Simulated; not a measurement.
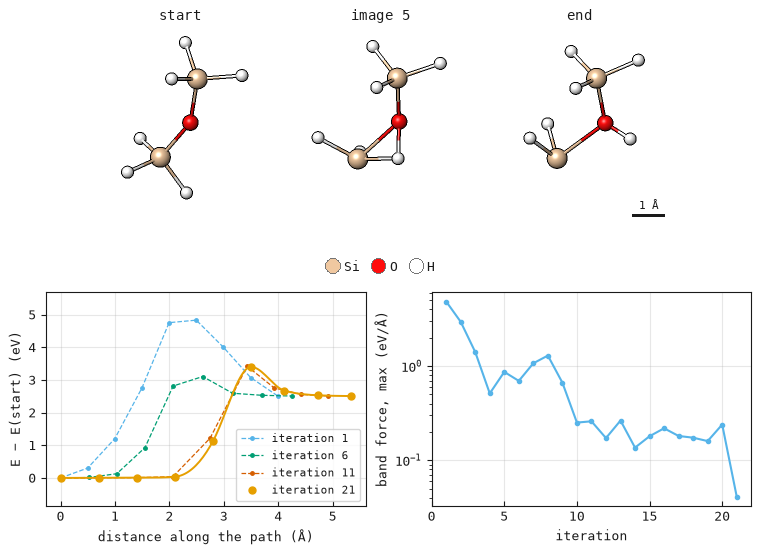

A nudged-elastic-band calculation for Si₂H₆O. Images are numbered from 0 (start) to 8 (end). The plot follows the band through its iterations. A ball-and-stick model, seen from a free direction.

Theory: RKS B3LYP-D4/def2-SVP. Set-up: 7 movable images; climbing image; force threshold 0.05 eV/Å; iteration limit 60; starting path through a guess of the saddle point.

### How did the profile develop, and is the result final?

The result is final at these settings. The band converged in 21 iterations. The largest component of the band force went from 4.9 to 0.041 eV/Å. The climbing image converged on the top of the path. Its vibrational analysis gives one imaginary mode (1519i cm⁻¹), as a transition state must have. The first iteration put the highest image at 4.83 eV. Forward barrier 3.40 eV, backward barrier 0.89 eV, with image 5 at the top; the reaction energy is +2.51 eV.

Cost: 2.7 min on 1 thread of AMD EPYC 9R45 96-Core Processor (Zen 5) (shared host), peak memory 0.17 GiB.
